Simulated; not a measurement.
# 69SiO₂–10CaO–10Na₂O–10BaO (mol %) glass: distribution of bond angles

A 69SiO₂–10CaO–10Na₂O–10BaO (mol %) glass at 2.93 g/cm³. The cell comes from a melt at 4000 K, run with the pair potential of Pedone and co-workers (2006) and cooled to 300 K at 8 K/ps; the structure is a snapshot at 300 K.

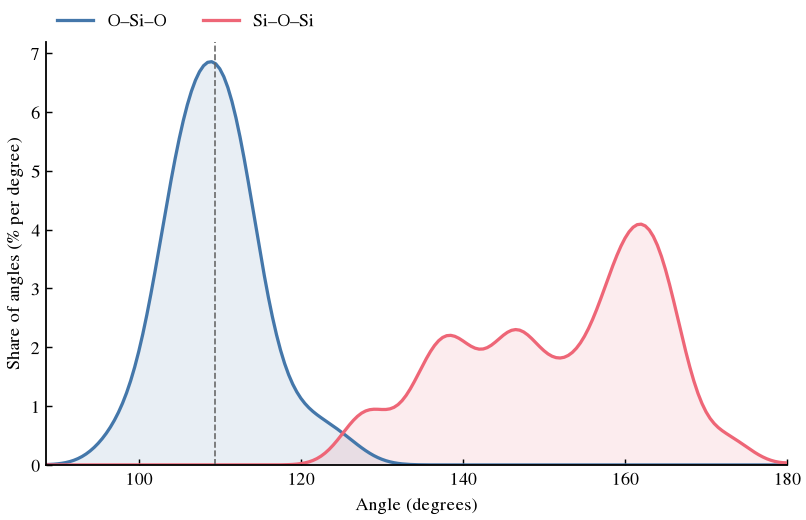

The O–Si–O angles average 109.3° with a standard deviation of 5.5°; every Si atom has four neighbours, and a regular tetrahedron has 109.5° (dashed). The Si–O–Si angles average 151.8° with a standard deviation of 12.0°. The order is thus within the units; the joints between them vary far more. The curves are smoothed by 3°.

Unless a measurement is named, the values are calculated.

Measured cost: 6.8 s on 8 threads of Arm Neoverse V2, shared host (SCF, PBE, Ba3Na6Ca3Si20O49, 81 atoms, k-mesh 1×1×1, cutoff 420 eV).
